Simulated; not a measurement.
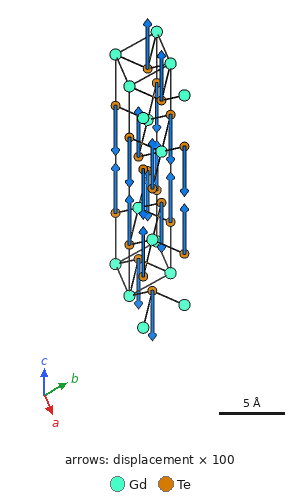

A relaxation of solid GdTe2 (built on the CdCl2 type). The starting structure is drawn; blue arrows show the displacements (the part carried along by the change of the cell is left out), magnified 100 times.

The picture is a ball-and-stick view of the conventional cell (3 times the calculation's cell), repeated 2 × 1 × 1 with one cell outlined, seen from a free direction. Lengths and directions refer to the drawn axes.

Case: volume 37.738 Å^3/atom.

The calculation used an electronic-structure code, DFT PBE+U, scalar-relativistic, plane waves, PAW. (plane-wave cutoff 420 eV; k-point mesh 8 × 8 × 8; occupations gaussian; smearing width 0.05 eV; U Gd 6.0 eV; collinear spin; cell relaxed at fixed volume; force threshold 0.04 eV/Å; at most 40 steps)

Q: Atoms of which element are displaced furthest, and by how much?

A: Tellurium: up to 0.048 Å, against 0.000 Å for gadolinium.

Q: What did the optimiser do to the structure, and how much energy did it gain?

A: After 2 accepted moves (3 points after the start) the energy has fallen by 11.0 meV per cell of the calculation. The largest force component goes from 0.21 to 0.0026 eV/Å. Pressure: −0.81 GPa at the start and −0.03 GPa at the end. The SCF was repeated once at an unchanged geometry on a basis and grid sized afresh for the cell, which shifted the energy by less than 0.05 meV per cell of the calculation at most. The largest moves relative to the cell, 0.048 Å, are those of Te atoms. Gd stays in place. The drawn cell changes at constant volume: a = b 4.446 → 4.460 Å (+0.3 %), c 19.841 → 19.714 Å (−0.6 %). Some distances before and after: Gd–Te 3.119 → 3.092 Å. The space group stays R-3m (No. 166).

Run time: the PBE+U fixed-volume relaxation behind this (3 atoms in its input) needed 88 s on 2 threads of Arm Neoverse V2, with a peak memory of 0.83 GiB. Launch command: `dft run input.yaml --threads 2 --pin off --max-ram 2662MiB --backend cpu --events-out ev --progress --plain --runs-dir out`. The host was shared, and the program was a development build.
